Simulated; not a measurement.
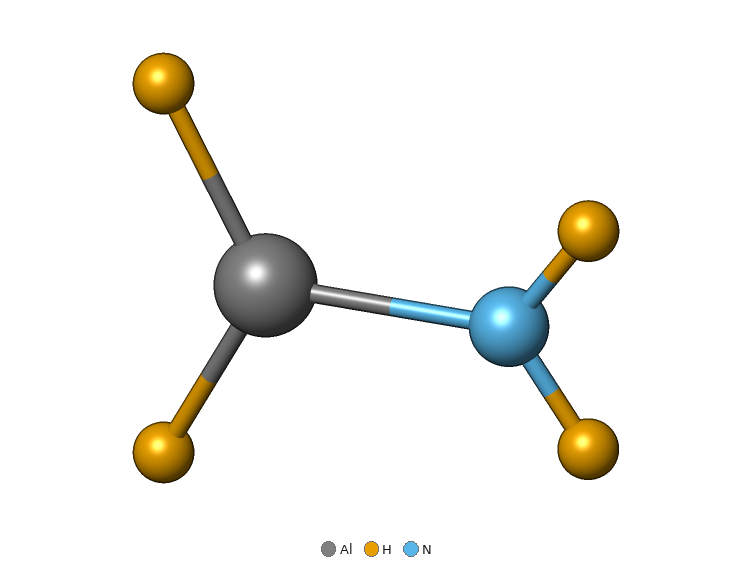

Harmonic vibrations computed with RKS PBE0-D4/def2-TZVP at a stationary point of the same level.

Question: Minimum or transition state?

Answer: A minimum: no imaginary frequency, and the lowest mode lies at 423 cm⁻¹.

Question: List the wavenumbers.

Answer: 12 modes: 423, 443, 494, 606, 736, 752, 834, 1568, 1934, 1939, 3607, 3698 cm⁻¹.

Time and hardware: the PBE0-D4/def2-TZVP vibrational analysis behind this (6 atoms in its input) took 12 s (wall time) on 4 threads of Arm Neoverse V2. The host was shared with other jobs. The program was a development build.
